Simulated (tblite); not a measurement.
**C₂H₁₀B₂S₃Si: geometry relaxation (part 1 of 2)**

C₂H₁₀B₂S₃Si, SMILES CSBB(SC)S[SiH3], computed with GFN2-xTB geometry optimisation, gas phase (tblite 0.8.0).

It belongs to a series of runs on one base structure; here: H on B replaced by SSiH3.

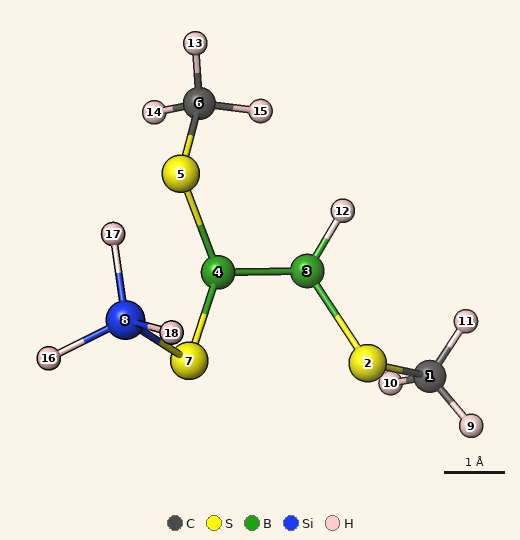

Figure 1. The structure as given in the input (ball-and-stick view, seen at a tilt; atoms are numbered from 1 in the order of the input).

Input file
```
{"job": {"kind": "relax", "xc": "GFN2-xTB", "basis": "xTB"}, "charge": 0, "multiplicity": 1}
C      3.774700    -1.261800    -0.211800
S      2.021300    -1.480600     0.163200
B      1.111800     0.109300    -0.263600
B     -0.479600    -0.091600    -0.761000
S     -1.667400     1.307700    -0.295100
C     -0.820300     2.845700    -0.684100
S     -1.240300    -1.832700    -0.743400
Si    -3.271900    -1.695400    -0.078800
H      4.385200    -2.116500     0.109200
H      3.850600    -1.065700    -1.283900
H      4.097800    -0.383200     0.397900
H      1.409100     1.071300     0.365300
H     -1.362600     3.658100    -0.129300
H     -0.848300     2.993700    -1.792000
H      0.226200     2.810000    -0.302300
H     -4.186800    -2.291900    -1.039900
H     -3.569000    -0.243500     0.025300
H     -3.439000    -2.326700     1.248000
```

The first line tells a small driver script what to run in tblite; the rest is the geometry in Å.

Run on 1 CPU thread, shared host.

Run as:
```bash
OMP_NUM_THREADS=1 python <driver script> task.json out
```

Log
```
step      E/eV     max force
  0    -634.82518    1.694
  1    -635.04778    1.278
  2    -635.23815    0.905
  3    -635.32023    0.801
  4    -635.49969    1.051
  5    -635.57889    0.847
  6    -635.65493    0.665
  7    -635.70391    0.587
  8    -635.74557    0.427
  9    -635.77296    0.418
 10    -635.79230    0.368
 11    -635.80971    0.352
 12    -635.82694    0.387
 13    -635.84440    0.368
 14    -635.86067    0.384
 15    -635.87386    0.309
 16    -635.88523    0.244
 17    -635.89554    0.248
 18    -635.90403    0.256
 19    -635.91103    0.222
 20    -635.91786    0.257
 21    -635.92605    0.262
 22    -635.93571    0.278
 23    -635.94423    0.208
 24    -635.95020    0.199
 25    -635.95499    0.186
 26    -635.95969    0.189
 27    -635.96497    0.152
 28    -635.97017    0.162
 29    -635.97410    0.158
 30    -635.97699    0.154
 31    -635.97966    0.140
 32    -635.98239    0.121
 33    -635.98487    0.107
 34    -635.98670    0.098
 35    -635.98802    0.077
 36    -635.98921    0.096
 37    -635.99034    0.095
 38    -635.99124    0.062
 39    -635.99190    0.060
 40    -635.99252    0.080
 41    -635.99333    0.110
 42    -635.99435    0.105
 43    -635.99537    0.076
 44    -635.99619    0.076
 45    -635.99685    0.083
 46    -635.99754    0.076
 47    -635.99836    0.086
 48    -635.99922    0.065
 49    -635.99998    0.069
 50    -636.00074    0.091
 51    -636.00174    0.098
 52    -636.00317    0.118
 53    -636.00504    0.158
 54    -636.00721    0.153
 55    -636.00942    0.122
 56    -636.01149    0.145
 57    -636.01327    0.134
 58    -636.01470    0.100
 59    -636.01570    0.078
 60    -636.01646    0.065
 61    -636.01716    0.059
 62    -636.01793    0.079
 63    -636.01893    0.087
 64    -636.02021    0.085
 65    -636.02168    0.083
 66    -636.02312    0.074
 67    -636.02439    0.085
 68    -636.02569    0.091
 69    -636.02716    0.090
 70    -636.02894    0.097
 71    -636.03081    0.104
 72    -636.03269    0.086
 73    -636.03433    0.103
 74    -636.03655    0.125
 75    -636.03872    0.155
 76    -636.04169    0.140
 77    -636.04396    0.140
 78    -636.04776    0.152
 79    -636.05077    0.171
 80    -636.05651    0.203
 81    -636.06001    0.187
 82    -636.06371    0.182
 83    -636.06696    0.142
 84    -636.07235    0.156
 85    -636.07752    0.192
 86    -636.08788    0.210
 87    -636.09513    0.330
 88    -636.09553    0.333
 89    -636.10605    0.173
 90    -636.11007    0.143
 91    -636.12480    0.227
 92    -636.12825    0.161
 93    -636.13167    0.160
 94    -636.13487    0.198
 95    -636.13925    0.181
 96    -636.14525    0.193
 97    -636.14778    0.118
 98    -636.15000    0.123
 99    -636.15157    0.133
100    -636.15410    0.120
101    -636.15725    0.117
102    -636.16053    0.142
103    -636.16426    0.157
104    -636.16787    0.145
105    -636.17107    0.106
106    -636.17333    0.173
107    -636.17549    0.170
108    -636.17800    0.169
109    -636.18198    0.135
110    -636.18389    0.140
111    -636.18638    0.107
112    -636.18842    0.080
113    -636.18976    0.070
114    -636.19067    0.108
115    -636.19147    0.078
116    -636.19279    0.079
117    -636.19529    0.074
118    -636.19795    0.092
119    -636.20057    0.073
120    -636.20210    0.098
121    -636.20309    0.088
122    -636.20395    0.091
123    -636.20505    0.052
124    -636.20626    0.059
125    -636.20697    0.063
126    -636.20792    0.066
127    -636.20878    0.076
128    -636.20973    0.071
129    -636.21051    0.065
130    -636.21103    0.065
131    -636.21144    0.051
132    -636.21184    0.045
133    -636.21235    0.044
134    -636.21284    0.051
135    -636.21334    0.046
136    -636.21383    0.049
137    -636.21444    0.048
138    -636.21509    0.046
139    -636.21563    0.040
140    -636.21601    0.042
141    -636.21638    0.045
142    -636.21694    0.061
143    -636.21784    0.078
144    -636.21901    0.093
145    -636.22030    0.069
146    -636.22107    0.127
147    -636.22233    0.071
148    -636.22321    0.072
149    -636.22465    0.089
150    -636.22523    0.085
151    -636.22615    0.097
152    -636.22690    0.059
153    -636.22737    0.051
154    -636.22778    0.037
155    -636.22804    0.042
156    -636.22822    0.045
157    -636.22837    0.028
158    -636.22848    0.028
159    -636.22854    0.033
160    -636.22864    0.030
161    -636.22873    0.021
162    -636.22879    0.014
163    -636.22882    0.014
164    -636.22885    0.013
165    -636.22888    0.012
166    -636.22891    0.011
167    -636.22896    0.015
168    -636.22902    0.018
169    -636.22908    0.015
170    -636.22914    0.014
171    -636.22921    0.015
172    -636.22931    0.022
173    -636.22946    0.033
174    -636.22963    0.037
175    -636.22979    0.034
176    -636.22992    0.024
177    -636.23003    0.025
178    -636.23013    0.023
179    -636.23023    0.026
180    -636.23036    0.031
181    -636.23056    0.036
182    -636.23091    0.042
183    -636.23143    0.050
184    -636.23202    0.054
185    -636.23204    0.137
186    -636.23280    0.058
187    -636.23301    0.039
188    -636.23326    0.038
189    -636.23347    0.049
190    -636.23364    0.038
191    -636.23391    0.038
192    -636.23413    0.027
193    -636.23431    0.023
194    -636.23436    0.047
195    -636.23449    0.022
196    -636.23457    0.016
197    -636.23470    0.022
198    -636.23476    0.022
199    -636.23488    0.024
200    -636.23499    0.020
201    -636.23508    0.031
202    -636.23523    0.034
203    -636.23532    0.021
204    -636.23540    0.014
205    -636.23545    0.026
206    -636.23551    0.022
207    -636.23566    0.020
208    -636.23572    0.028
209    -636.23580    0.021
210    -636.23585    0.021
211    -636.23593    0.024
212    -636.23603    0.033
213    -636.23612    0.033
214    -636.23621    0.019
215    -636.23625    0.012
216    -636.23628    0.015
217    -636.23631    0.016
218    -636.23633    0.015
219    -636.23636    0.011
220    -636.23638    0.013
221    -636.23642    0.019
222    -636.23646    0.020
223    -636.23651    0.022
224    -636.23659    0.024
225    -636.23671    0.026
226    -636.23689    0.036
227    -636.23712    0.038
228    -636.23742    0.042
229    -636.23771    0.041
230    -636.23709    0.115
231    -636.23812    0.054
232    -636.23825    0.043
233    -636.23849    0.037
234    -636.23853    0.020
235    -636.23860    0.015
236    -636.23865    0.026
237    -636.23867    0.016
238    -636.23869    0.010
239    -636.23871    0.010
240    -636.23872    0.009
```

Trajectory as extended XYZ (Å, eV, eV/Å), 12 of the 241 frames kept, from step=0 to step=240
```
18
Properties=species:S:1:pos:R:3:forces:R:3 step=0 energy=-634.82518
C     3.7747   -1.2618   -0.2118    0.7470   1.2730   0.8320
S     2.0213   -1.4806    0.1632   -1.0710   0.0220  -0.6040
B     1.1118    0.1093   -0.2636   -0.2890  -0.9180   0.4990
B    -0.4796   -0.0916   -0.7610   -0.8970  -0.1570   1.2850
S    -1.6674    1.3077   -0.2951    0.4430  -1.0510  -0.5010
C    -0.8203    2.8457   -0.6841    0.5930   0.9300   0.0830
S    -1.2403   -1.8327   -0.7434    0.7830   1.1090  -0.2460
Si   -3.2719   -1.6954   -0.0788   -0.7200   0.7170   0.5580
H     4.3852   -2.1165    0.1092   -0.5660   0.1610  -0.2660
H     3.8506   -1.0657   -1.2839    0.2240  -0.1010   0.3320
H     4.0978   -0.3832    0.3979    0.0760  -0.4770  -0.7030
H     1.4091    1.0713    0.3653    0.5120  -0.1740  -0.5780
H    -1.3626    3.6581   -0.1293    0.4450  -0.7380  -0.7520
H    -0.8483    2.9937   -1.7920    0.0660   0.0680   1.0430
H     0.2262    2.8100   -0.3023   -0.7400   0.0660  -0.4730
H    -4.1868   -2.2919   -1.0399    0.1840  -0.1410  -0.1310
H    -3.5690   -0.2435    0.0253   -0.0480  -0.6610   0.0010
H    -3.4390   -2.3267    1.2480    0.2570   0.0710  -0.3800
18
Properties=species:S:1:pos:R:3:forces:R:3 step=22 energy=-635.93571
C     3.7309   -1.1570   -0.1801   -0.0630   0.0610  -0.0390
S     1.9432   -1.5783   -0.2126    0.0220   0.1800   0.0090
B     1.1158   -0.0115   -0.2305    0.1200   0.0300  -0.0280
B    -0.5422   -0.0464   -0.3967   -0.0460   0.1340   0.0180
S    -1.7136    1.3291   -0.4679   -0.0120  -0.1780   0.0260
C    -0.7411    2.8505   -0.6670    0.0560   0.0410  -0.0120
S    -1.2799   -1.6822   -0.4911   -0.1570  -0.2290   0.0150
Si   -3.3936   -1.6696   -0.0444   -0.1140   0.0210   0.0700
H     4.2770   -2.0231    0.1907   -0.1010   0.1540  -0.0410
H     4.0177   -0.9403   -1.2067    0.1070  -0.0150   0.1020
H     3.8935   -0.2868    0.4515    0.0280  -0.1360  -0.0380
H     1.8146    0.9327   -0.0760   -0.1020  -0.1250  -0.0700
H    -1.2674    3.6419   -0.1399    0.0780  -0.0310  -0.0170
H    -0.6992    3.0756   -1.7295    0.0670   0.0480   0.0430
H     0.2510    2.6950   -0.2621    0.0230   0.1000  -0.0020
H    -4.0442   -2.3909   -1.1290    0.0760  -0.0250  -0.0230
H    -3.9533   -0.3339    0.0961    0.0770  -0.0230  -0.0070
H    -3.4180   -2.3985    1.2188   -0.0590  -0.0090  -0.0080
18
Properties=species:S:1:pos:R:3:forces:R:3 step=44 energy=-635.99619
C     3.7430   -1.0859   -0.1873   -0.0240  -0.0140  -0.0180
S     1.9750   -1.5449   -0.3694    0.0240  -0.0230   0.0120
B     1.0846   -0.0245   -0.3646    0.0050  -0.0010   0.0220
B    -0.5827   -0.0877   -0.3924    0.0150  -0.0580  -0.0170
S    -1.6977    1.3262   -0.4816    0.0260   0.0100   0.0020
C    -0.6604    2.8246   -0.6409   -0.0090  -0.0230  -0.0030
S    -1.3284   -1.7335   -0.2534   -0.0240   0.0710   0.0100
Si   -3.4761   -1.7023   -0.0025    0.0120   0.0000  -0.0040
H     4.2526   -1.9572    0.2108    0.0020   0.0070  -0.0030
H     4.1460   -0.8431   -1.1655   -0.0010   0.0470   0.0190
H     3.8442   -0.2496    0.4952   -0.0090   0.0110  -0.0410
H     1.7521    0.9414   -0.2770    0.0040  -0.0010   0.0140
H    -1.1829    3.6262   -0.1283   -0.0120  -0.0290   0.0030
H    -0.5592    3.0709   -1.6937    0.0130  -0.0410   0.0040
H     0.3107    2.6582   -0.1921   -0.0140  -0.0050   0.0010
H    -4.0054   -2.4244   -1.1527    0.0210   0.0390  -0.0090
H    -3.9595   -0.3360    0.0862   -0.0140  -0.0090   0.0010
H    -3.6647   -2.4521    1.2329   -0.0130   0.0190   0.0060
18
Properties=species:S:1:pos:R:3:forces:R:3 step=65 energy=-636.02168
C     3.7849   -0.9625   -0.2621    0.0360   0.0310   0.0030
S     2.0677   -1.5871   -0.4336    0.0320   0.0530   0.0220
B     1.0775   -0.1378   -0.2926   -0.0230   0.0010  -0.0180
B    -0.5833   -0.2256   -0.3004   -0.0310   0.0630   0.0360
S    -1.6753    1.2055   -0.4668   -0.0150  -0.0430  -0.0290
C    -0.6241    2.6820   -0.6418    0.0530   0.0490  -0.0100
S    -1.3920   -1.8109   -0.0105   -0.0270   0.0370  -0.0020
Si   -3.5483   -1.5987   -0.0074    0.0380  -0.0050   0.0160
H     4.3915   -1.7891    0.0954   -0.0080   0.0340  -0.0380
H     4.1393   -0.6312   -1.2338   -0.0020  -0.0430   0.0030
H     3.8194   -0.1379    0.4438   -0.0390  -0.0720  -0.0120
H     1.6904    0.8588   -0.1629    0.0280  -0.0040   0.0420
H    -1.2013    3.5244   -0.2761   -0.0420  -0.0050   0.0110
H    -0.3822    2.8338   -1.6880    0.0250  -0.0370  -0.0480
H     0.2766    2.5625   -0.0551    0.0420   0.0250   0.0260
H    -3.9650   -2.2102   -1.2619   -0.0310  -0.0010   0.0000
H    -3.9603   -0.2104    0.1031   -0.0090  -0.0240   0.0000
H    -3.9241   -2.3593    1.1742   -0.0280  -0.0600  -0.0040
18
Properties=species:S:1:pos:R:3:forces:R:3 step=87 energy=-636.09513
C     3.7769   -0.8217   -0.4609   -0.0480   0.0720  -0.0140
S     2.0386   -1.4209   -0.5657    0.2300  -0.1190  -0.1550
B     1.0343   -0.1549    0.1174    0.0040   0.0840   0.1240
B    -0.6188   -0.2670    0.0063    0.0450  -0.1520  -0.0910
S    -1.5971    1.0926   -0.6441   -0.0930   0.1240   0.0000
C    -0.4779    2.5403   -0.7869   -0.1460  -0.2950   0.0280
S    -1.5049   -1.7994    0.3861   -0.0460   0.1740  -0.0250
Si   -3.6290   -1.5619    0.0062    0.0490   0.0260  -0.0140
H     4.4187   -1.6759   -0.2845   -0.0390  -0.0910   0.0050
H     4.0464   -0.3546   -1.4007   -0.0540  -0.0430  -0.1510
H     3.8970   -0.0969    0.3304   -0.1050   0.0480   0.2160
H     1.6233    0.7568    0.5728   -0.0140   0.0190   0.0270
H    -1.1333    3.3908   -0.8894   -0.0670   0.2070  -0.0390
H     0.1466    2.4356   -1.6628    0.0790  -0.0350  -0.1070
H     0.1219    2.6250    0.1067    0.0680   0.0160   0.1070
H    -3.9101   -1.8270   -1.4030    0.1110   0.0620   0.0610
H    -4.0934   -0.2481    0.4278    0.0710   0.0030  -0.0160
H    -4.1479   -2.6068    0.8677   -0.0450  -0.1000   0.0460
```

The GFN2-xTB geometry optimisation behind this (18 atoms in its input) took 4.7 s of wall time on one thread of Arm Neoverse N1, with a peak memory of 0.18 GiB. The machine was shared with other jobs.
